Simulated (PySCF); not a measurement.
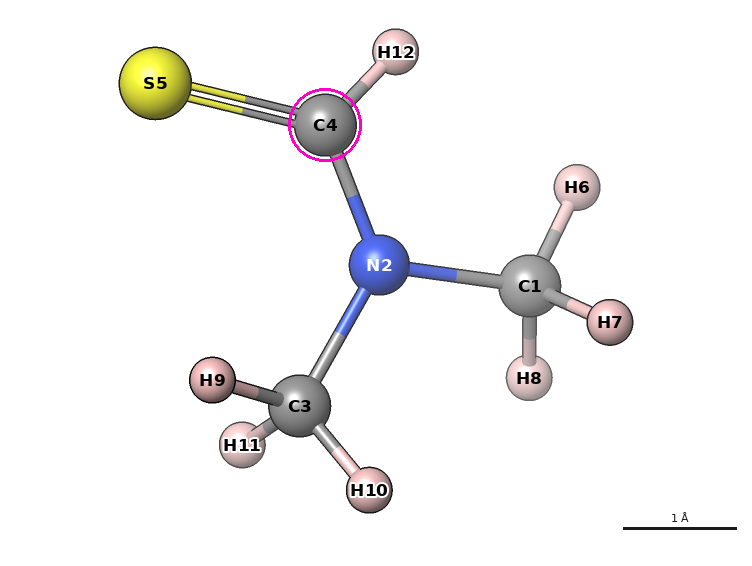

Orthographic view. Distant atoms are faded towards the background colour. Geometry: a frame of a GFN2-xTB molecular-dynamics simulation, not a minimum.

Question: Name the neighbours of the circled atom.

Answer: The circled atom is C4; it is bonded to N2, S5, H12.

Question: What is the shortest path along bonds from the circled atom to H7?

Answer: C4–N2–C1–H7, 3 bonds; through space the two are 3.09 Å apart.

Question: Of C1 and H7, which is nearer the viewer?

Answer: H7; the bond to C1 points away from the viewer, so it looks shorter than its 1.15 Å.

The PBE0/pcSseg-1 NMR shielding run behind this (12 atoms in its input) took 26 s of wall time on one thread (processor not recorded).
